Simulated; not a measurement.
C$_{2}$H$_{5}$ClOSi: molecular dynamics (part 1 of 3)

C$_{2}$H$_{5}$ClOSi, computed with UKS B3LYP-D4/STO-3G.

It belongs to a series of runs on one base structure; here: dynamics from the start. Figures and captions count atoms from 1; the log counts them from 0 in places.

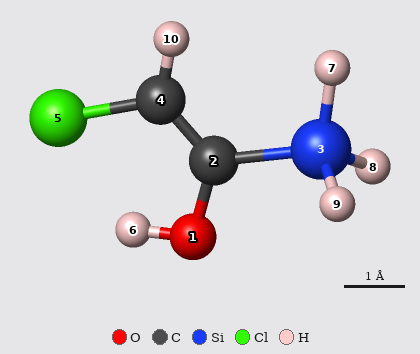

Figure 1. The starting structure (ball-and-stick view, seen at a tilt; atoms are numbered from 1 in the order of the input). Bond lengths as drawn: C–C 1.35 Å, C–Cl 1.82 Å, C–H 1.09 Å, C–O 1.41 Å, C–Si 1.88 Å, H–O 1.03 Å and H–Si 1.44 Å.

Input file
```yaml
crystal:
  periodic: [false, false, false]
  atoms:
    - { symbol: O, position_ang: [-1.643621, -0.121566, 0.510064] }
    - { symbol: C, position_ang: [-0.323051, 0.129827, 0.09796] }
    - { symbol: Si, position_ang: [0.731711, -1.401622, -0.185031] }
    - { symbol: C, position_ang: [0.155602, 1.382879, -0.081593] }
    - { symbol: Cl, position_ang: [-0.959937, 2.790752, 0.224674] }
    - { symbol: H, position_ang: [-2.028403, 0.831997, 0.603386] }
    - { symbol: H, position_ang: [2.037497, -0.96832, -0.619676] }
    - { symbol: H, position_ang: [0.114296, -2.224508, -1.198762] }
    - { symbol: H, position_ang: [0.836657, -2.142708, 1.050265] }
    - { symbol: H, position_ang: [1.16235, 1.671969, -0.398386] }
magnetization:
  spin_polarized: true
basis:
  gaussian: { orbitals: STO-3G }
hamiltonian:
  xc: b3lyp
  dispersion: d4
md:
  timestep: 0.5
  n_steps: 191
  ensemble: nvt_langevin
  temperature: 500.0
  initial_velocities: maxwell_boltzmann
  seed: 534026
  friction: 0.01
  temperature_schedule:
    - { n_steps: 47, end_temperature: 500.0 }
    - { n_steps: 143, end_temperature: 1000.0 }
```

Hardware: 1 thread of Arm Neoverse N1, 16 GiB of memory available, shared host.

Launch command:
```bash
dft run input.yaml --threads 1 --pin off --max-ram 2048MiB --backend cpu --events-out ev --progress --plain --runs-dir out
```

Output
```
Engine: dft, aarch64-unknown-linux-gnu
Functional definition: B3LYP
  parameter a0 = 0.2
  parameter ax = 0.72
  parameter ac = 0.81
  exchange = (1 - a0 - ax)*slater_x + ax*b88_x + a0*exact_x
  correlation = (1 - ac)*vwn_rpa_c + ac*lyp_c
526 factors; integrals over basis functions are off by at most 1.3e-5 eV
mean field evaluation 1: about -24318.8019 eV, gradient 1.3e1 eV
mean field evaluation 2: about -24318.3614 eV, gradient 1.7e1 eV
mean field evaluation 4: about -24320.1024 eV, gradient 1.7e0 eV
mean field evaluation 8: about -24320.0698 eV, gradient 1.3e-2 eV
mean field -24320.06979549 eV, -893.7460802490 hartree, gradient 1.3e-5 eV, S^2 0.000000; 0 other end points of the search recorded, 0 dependent functions left out
the calculation of the forces begins
reference -24320.06998447 eV, -893.7460871939 hartree; 28, 28 occupied and 10, 10 virtual orbitals, 526 factors
md step     0: t =     0.00 fs  T =   450.0 K (target 500.0 K)  F+E_penalty+E_count = -24320.44680832 eV  E_kin = 0.581670 eV  (26 SCF iters)
these checks for a lower state are left out or cut short: starts, cluster_reference, orbital_swaps, neighbouring_geometries, increment
526 factors; integrals over basis functions are off by at most 1.2e-5 eV
mean field evaluation 16: about -24320.1101 eV, gradient 2.6e-3 eV
mean field -24320.05961767 eV, -893.7457062210 hartree, gradient 2.0e-5 eV, S^2 0.000000; 0 other end points of the search recorded, 0 dependent functions left out
the calculation of the forces begins
reference -24320.05980664 eV, -893.7457131652 hartree; 28, 28 occupied and 10, 10 virtual orbitals, 526 factors
md step     1: t =     0.50 fs  T =   451.2 K (target 500.0 K)  F+E_penalty+E_count = -24320.43665180 eV  E_kin = 0.583180 eV  (29 SCF iters, 3 dispersion substeps)
[... from here on the SCF iterations and repeated set-up lines of each step are left out, up to the last step ...]
md step     2: t =     1.00 fs  T =   444.5 K (target 500.0 K)  F+E_penalty+E_count = -24320.40839121 eV  E_kin = 0.574523 eV  (30 SCF iters, 3 dispersion substeps)
md step     3: t =     1.50 fs  T =   403.5 K (target 500.0 K)  F+E_penalty+E_count = -24320.36905637 eV  E_kin = 0.521522 eV  (30 SCF iters, 3 dispersion substeps)
md step     4: t =     2.00 fs  T =   371.5 K (target 500.0 K)  F+E_penalty+E_count = -24320.32758365 eV  E_kin = 0.480186 eV  (29 SCF iters, 3 dispersion substeps)
md step     5: t =     2.50 fs  T =   343.6 K (target 500.0 K)  F+E_penalty+E_count = -24320.29388771 eV  E_kin = 0.444110 eV  (29 SCF iters, 3 dispersion substeps)
md step     6: t =     3.00 fs  T =   319.3 K (target 500.0 K)  F+E_penalty+E_count = -24320.27191434 eV  E_kin = 0.412756 eV  (30 SCF iters, 3 dispersion substeps)
md step     7: t =     3.50 fs  T =   303.1 K (target 500.0 K)  F+E_penalty+E_count = -24320.25747922 eV  E_kin = 0.391727 eV  (30 SCF iters, 3 dispersion substeps)
md step     8: t =     4.00 fs  T =   280.3 K (target 500.0 K)  F+E_penalty+E_count = -24320.24635242 eV  E_kin = 0.362314 eV  (30 SCF iters, 3 dispersion substeps)
md step     9: t =     4.50 fs  T =   278.8 K (target 500.0 K)  F+E_penalty+E_count = -24320.23226657 eV  E_kin = 0.360350 eV  (30 SCF iters, 3 dispersion substeps)
md step    10: t =     5.00 fs  T =   282.3 K (target 500.0 K)  F+E_penalty+E_count = -24320.21180181 eV  E_kin = 0.364853 eV  (29 SCF iters, 3 dispersion substeps)
md step    11: t =     5.50 fs  T =   256.1 K (target 500.0 K)  F+E_penalty+E_count = -24320.18669611 eV  E_kin = 0.331073 eV  (30 SCF iters, 3 dispersion substeps)
md step    12: t =     6.00 fs  T =   234.2 K (target 500.0 K)  F+E_penalty+E_count = -24320.16164960 eV  E_kin = 0.302737 eV  (30 SCF iters, 3 dispersion substeps)
md step    13: t =     6.50 fs  T =   207.2 K (target 500.0 K)  F+E_penalty+E_count = -24320.13869844 eV  E_kin = 0.267770 eV  (25 SCF iters, 3 dispersion substeps)
md step    14: t =     7.00 fs  T =   187.2 K (target 500.0 K)  F+E_penalty+E_count = -24320.12352837 eV  E_kin = 0.241919 eV  (25 SCF iters, 3 dispersion substeps)
md step    15: t =     7.50 fs  T =   191.2 K (target 500.0 K)  F+E_penalty+E_count = -24320.12109250 eV  E_kin = 0.247131 eV  (25 SCF iters, 3 dispersion substeps)
md step    16: t =     8.00 fs  T =   198.2 K (target 500.0 K)  F+E_penalty+E_count = -24320.12647684 eV  E_kin = 0.256180 eV  (25 SCF iters, 3 dispersion substeps)
md step    17: t =     8.50 fs  T =   212.7 K (target 500.0 K)  F+E_penalty+E_count = -24320.13333536 eV  E_kin = 0.274949 eV  (30 SCF iters, 3 dispersion substeps)
md step    18: t =     9.00 fs  T =   213.6 K (target 500.0 K)  F+E_penalty+E_count = -24320.13780915 eV  E_kin = 0.276082 eV  (27 SCF iters, 3 dispersion substeps)
md step    19: t =     9.50 fs  T =   185.1 K (target 500.0 K)  F+E_penalty+E_count = -24320.13997140 eV  E_kin = 0.239232 eV  (30 SCF iters, 3 dispersion substeps)
md step    20: t =    10.00 fs  T =   200.1 K (target 500.0 K)  F+E_penalty+E_count = -24320.14276207 eV  E_kin = 0.258676 eV  (26 SCF iters, 3 dispersion substeps)
md step    21: t =    10.50 fs  T =   175.7 K (target 500.0 K)  F+E_penalty+E_count = -24320.15017803 eV  E_kin = 0.227115 eV  (24 SCF iters, 3 dispersion substeps)
md step    22: t =    11.00 fs  T =   221.9 K (target 500.0 K)  F+E_penalty+E_count = -24320.16337475 eV  E_kin = 0.286798 eV  (26 SCF iters, 3 dispersion substeps)
md step    23: t =    11.50 fs  T =   229.8 K (target 500.0 K)  F+E_penalty+E_count = -24320.18236311 eV  E_kin = 0.297087 eV  (24 SCF iters, 3 dispersion substeps)
md step    24: t =    12.00 fs  T =   251.6 K (target 500.0 K)  F+E_penalty+E_count = -24320.20721776 eV  E_kin = 0.325254 eV  (25 SCF iters, 3 dispersion substeps)
md step    25: t =    12.50 fs  T =   282.8 K (target 500.0 K)  F+E_penalty+E_count = -24320.23547089 eV  E_kin = 0.365560 eV  (30 SCF iters, 3 dispersion substeps)
md step    26: t =    13.00 fs  T =   303.9 K (target 500.0 K)  F+E_penalty+E_count = -24320.26062968 eV  E_kin = 0.392831 eV  (29 SCF iters, 3 dispersion substeps)
md step    27: t =    13.50 fs  T =   316.6 K (target 500.0 K)  F+E_penalty+E_count = -24320.27490345 eV  E_kin = 0.409284 eV  (30 SCF iters, 3 dispersion substeps)
md step    28: t =    14.00 fs  T =   352.0 K (target 500.0 K)  F+E_penalty+E_count = -24320.27303133 eV  E_kin = 0.455001 eV  (30 SCF iters, 3 dispersion substeps)
md step    29: t =    14.50 fs  T =   343.9 K (target 500.0 K)  F+E_penalty+E_count = -24320.25479954 eV  E_kin = 0.444497 eV  (30 SCF iters, 3 dispersion substeps)
md step    30: t =    15.00 fs  T =   324.7 K (target 500.0 K)  F+E_penalty+E_count = -24320.22697541 eV  E_kin = 0.419695 eV  (30 SCF iters, 3 dispersion substeps)
md step    31: t =    15.50 fs  T =   297.3 K (target 500.0 K)  F+E_penalty+E_count = -24320.19849780 eV  E_kin = 0.384269 eV  (30 SCF iters, 3 dispersion substeps)
md step    32: t =    16.00 fs  T =   304.7 K (target 500.0 K)  F+E_penalty+E_count = -24320.17854569 eV  E_kin = 0.393795 eV  (30 SCF iters, 3 dispersion substeps)
md step    33: t =    16.50 fs  T =   305.7 K (target 500.0 K)  F+E_penalty+E_count = -24320.17296940 eV  E_kin = 0.395179 eV  (30 SCF iters, 3 dispersion substeps)
md step    34: t =    17.00 fs  T =   321.3 K (target 500.0 K)  F+E_penalty+E_count = -24320.18147564 eV  E_kin = 0.415372 eV  (29 SCF iters, 3 dispersion substeps)
md step    35: t =    17.50 fs  T =   326.7 K (target 500.0 K)  F+E_penalty+E_count = -24320.19582253 eV  E_kin = 0.422335 eV  (30 SCF iters, 3 dispersion substeps)
md step    36: t =    18.00 fs  T =   329.0 K (target 500.0 K)  F+E_penalty+E_count = -24320.20296575 eV  E_kin = 0.425254 eV  (30 SCF iters, 3 dispersion substeps)
md step    37: t =    18.50 fs  T =   324.3 K (target 500.0 K)  F+E_penalty+E_count = -24320.19384060 eV  E_kin = 0.419171 eV  (26 SCF iters, 3 dispersion substeps)
md step    38: t =    19.00 fs  T =   316.3 K (target 500.0 K)  F+E_penalty+E_count = -24320.17013309 eV  E_kin = 0.408901 eV  (29 SCF iters, 3 dispersion substeps)
md step    39: t =    19.50 fs  T =   279.4 K (target 500.0 K)  F+E_penalty+E_count = -24320.13961550 eV  E_kin = 0.361134 eV  (29 SCF iters, 3 dispersion substeps)
md step    40: t =    20.00 fs  T =   252.7 K (target 500.0 K)  F+E_penalty+E_count = -24320.11203718 eV  E_kin = 0.326608 eV  (24 SCF iters, 3 dispersion substeps)
md step    41: t =    20.50 fs  T =   244.6 K (target 500.0 K)  F+E_penalty+E_count = -24320.09410530 eV  E_kin = 0.316215 eV  (24 SCF iters, 3 dispersion substeps)
md step    42: t =    21.00 fs  T =   244.5 K (target 500.0 K)  F+E_penalty+E_count = -24320.09026913 eV  E_kin = 0.316082 eV  (23 SCF iters, 3 dispersion substeps)
md step    43: t =    21.50 fs  T =   246.7 K (target 500.0 K)  F+E_penalty+E_count = -24320.10103697 eV  E_kin = 0.318883 eV  (24 SCF iters, 3 dispersion substeps)
md step    44: t =    22.00 fs  T =   271.1 K (target 500.0 K)  F+E_penalty+E_count = -24320.12065492 eV  E_kin = 0.350415 eV  (30 SCF iters, 3 dispersion substeps)
md step    45: t =    22.50 fs  T =   296.3 K (target 500.0 K)  F+E_penalty+E_count = -24320.14193224 eV  E_kin = 0.382959 eV  (29 SCF iters, 3 dispersion substeps)
md step    46: t =    23.00 fs  T =   306.7 K (target 500.0 K)  F+E_penalty+E_count = -24320.15614330 eV  E_kin = 0.396480 eV  (30 SCF iters, 3 dispersion substeps)
md step    47: t =    23.50 fs  T =   319.8 K (target 500.0 K)  F+E_penalty+E_count = -24320.15582647 eV  E_kin = 0.413348 eV  (30 SCF iters, 3 dispersion substeps)
md step    48: t =    24.00 fs  T =   297.7 K (target 501.7 K)  F+E_penalty+E_count = -24320.14385749 eV  E_kin = 0.384809 eV  (28 SCF iters, 3 dispersion substeps)
md step    49: t =    24.50 fs  T =   287.3 K (target 505.2 K)  F+E_penalty+E_count = -24320.12830529 eV  E_kin = 0.371386 eV  (29 SCF iters, 3 dispersion substeps)
md step    50: t =    25.00 fs  T =   305.4 K (target 508.7 K)  F+E_penalty+E_count = -24320.11676874 eV  E_kin = 0.394711 eV  (29 SCF iters, 3 dispersion substeps)
md step    51: t =    25.50 fs  T =   321.9 K (target 512.2 K)  F+E_penalty+E_count = -24320.11860405 eV  E_kin = 0.416106 eV  (28 SCF iters, 3 dispersion substeps)
md step    52: t =    26.00 fs  T =   308.6 K (target 515.7 K)  F+E_penalty+E_count = -24320.13179337 eV  E_kin = 0.398937 eV  (30 SCF iters, 3 dispersion substeps)
md step    53: t =    26.50 fs  T =   332.7 K (target 519.2 K)  F+E_penalty+E_count = -24320.14878060 eV  E_kin = 0.430102 eV  (30 SCF iters, 3 dispersion substeps)
md step    54: t =    27.00 fs  T =   379.3 K (target 522.7 K)  F+E_penalty+E_count = -24320.16438890 eV  E_kin = 0.490221 eV  (30 SCF iters, 3 dispersion substeps)
md step    55: t =    27.50 fs  T =   380.0 K (target 526.2 K)  F+E_penalty+E_count = -24320.17043411 eV  E_kin = 0.491215 eV  (29 SCF iters, 3 dispersion substeps)
md step    56: t =    28.00 fs  T =   372.8 K (target 529.7 K)  F+E_penalty+E_count = -24320.16466846 eV  E_kin = 0.481843 eV  (27 SCF iters, 3 dispersion substeps)
md step    57: t =    28.50 fs  T =   385.4 K (target 533.2 K)  F+E_penalty+E_count = -24320.15578631 eV  E_kin = 0.498223 eV  (30 SCF iters, 3 dispersion substeps)
md step    58: t =    29.00 fs  T =   380.0 K (target 536.7 K)  F+E_penalty+E_count = -24320.14493983 eV  E_kin = 0.491241 eV  (29 SCF iters, 3 dispersion substeps)
md step    59: t =    29.50 fs  T =   347.8 K (target 540.2 K)  F+E_penalty+E_count = -24320.13181208 eV  E_kin = 0.449509 eV  (30 SCF iters, 3 dispersion substeps)
md step    60: t =    30.00 fs  T =   366.0 K (target 543.7 K)  F+E_penalty+E_count = -24320.12191212 eV  E_kin = 0.473145 eV  (30 SCF iters, 3 dispersion substeps)
md step    61: t =    30.50 fs  T =   382.8 K (target 547.2 K)  F+E_penalty+E_count = -24320.11491041 eV  E_kin = 0.494758 eV  (30 SCF iters, 3 dispersion substeps)
md step    62: t =    31.00 fs  T =   368.7 K (target 550.7 K)  F+E_penalty+E_count = -24320.11137563 eV  E_kin = 0.476526 eV  (30 SCF iters, 3 dispersion substeps)
md step    63: t =    31.50 fs  T =   357.8 K (target 554.2 K)  F+E_penalty+E_count = -24320.11159918 eV  E_kin = 0.462510 eV  (30 SCF iters, 3 dispersion substeps)
md step    64: t =    32.00 fs  T =   378.5 K (target 557.7 K)  F+E_penalty+E_count = -24320.11098955 eV  E_kin = 0.489231 eV  (30 SCF iters, 3 dispersion substeps)
md step    65: t =    32.50 fs  T =   378.8 K (target 561.2 K)  F+E_penalty+E_count = -24320.10197856 eV  E_kin = 0.489638 eV  (30 SCF iters, 3 dispersion substeps)
md step    66: t =    33.00 fs  T =   374.7 K (target 564.7 K)  F+E_penalty+E_count = -24320.08006547 eV  E_kin = 0.484300 eV  (30 SCF iters, 3 dispersion substeps)
md step    67: t =    33.50 fs  T =   367.0 K (target 568.2 K)  F+E_penalty+E_count = -24320.04895495 eV  E_kin = 0.474385 eV  (30 SCF iters, 3 dispersion substeps)
md step    68: t =    34.00 fs  T =   358.2 K (target 571.7 K)  F+E_penalty+E_count = -24320.01828533 eV  E_kin = 0.462952 eV  (30 SCF iters, 3 dispersion substeps)
md step    69: t =    34.50 fs  T =   360.3 K (target 575.2 K)  F+E_penalty+E_count = -24320.00019155 eV  E_kin = 0.465692 eV  (25 SCF iters, 3 dispersion substeps)
md step    70: t =    35.00 fs  T =   329.7 K (target 578.7 K)  F+E_penalty+E_count = -24320.00147598 eV  E_kin = 0.426182 eV  (24 SCF iters, 3 dispersion substeps)
md step    71: t =    35.50 fs  T =   350.6 K (target 582.2 K)  F+E_penalty+E_count = -24320.02272382 eV  E_kin = 0.453133 eV  (23 SCF iters, 3 dispersion substeps)
md step    72: t =    36.00 fs  T =   393.5 K (target 585.7 K)  F+E_penalty+E_count = -24320.05863306 eV  E_kin = 0.508632 eV  (30 SCF iters, 3 dispersion substeps)
md step    73: t =    36.50 fs  T =   442.7 K (target 589.2 K)  F+E_penalty+E_count = -24320.09454509 eV  E_kin = 0.572206 eV  (31 SCF iters, 3 dispersion substeps)
md step    74: t =    37.00 fs  T =   448.7 K (target 592.7 K)  F+E_penalty+E_count = -24320.11330833 eV  E_kin = 0.579945 eV  (31 SCF iters, 3 dispersion substeps)
md step    75: t =    37.50 fs  T =   455.3 K (target 596.2 K)  F+E_penalty+E_count = -24320.11425829 eV  E_kin = 0.588458 eV  (26 SCF iters, 3 dispersion substeps)
md step    76: t =    38.00 fs  T =   416.0 K (target 599.7 K)  F+E_penalty+E_count = -24320.10081097 eV  E_kin = 0.537729 eV  (31 SCF iters, 3 dispersion substeps)
md step    77: t =    38.50 fs  T =   411.7 K (target 603.1 K)  F+E_penalty+E_count = -24320.07861947 eV  E_kin = 0.532191 eV  (31 SCF iters, 3 dispersion substeps)
md step    78: t =    39.00 fs  T =   428.1 K (target 606.6 K)  F+E_penalty+E_count = -24320.05522651 eV  E_kin = 0.553390 eV  (30 SCF iters, 3 dispersion substeps)
md step    79: t =    39.50 fs  T =   427.0 K (target 610.1 K)  F+E_penalty+E_count = -24320.04352371 eV  E_kin = 0.551999 eV  (30 SCF iters, 3 dispersion substeps)
md step    80: t =    40.00 fs  T =   465.6 K (target 613.6 K)  F+E_penalty+E_count = -24320.05367243 eV  E_kin = 0.601809 eV  (30 SCF iters, 3 dispersion substeps)
md step    81: t =    40.50 fs  T =   477.9 K (target 617.1 K)  F+E_penalty+E_count = -24320.08402598 eV  E_kin = 0.617715 eV  (30 SCF iters, 3 dispersion substeps)
md step    82: t =    41.00 fs  T =   503.0 K (target 620.6 K)  F+E_penalty+E_count = -24320.13169499 eV  E_kin = 0.650154 eV  (30 SCF iters, 3 dispersion substeps)
md step    83: t =    41.50 fs  T =   546.0 K (target 624.1 K)  F+E_penalty+E_count = -24320.18444916 eV  E_kin = 0.705823 eV  (30 SCF iters, 3 dispersion substeps)
```

Time and hardware: the B3LYP-D4/STO-3G dynamics run behind this (10 atoms in its input) needed 18 min of wall time on one thread of Arm Neoverse N1. The machine was shared with other jobs. The program was a development build.
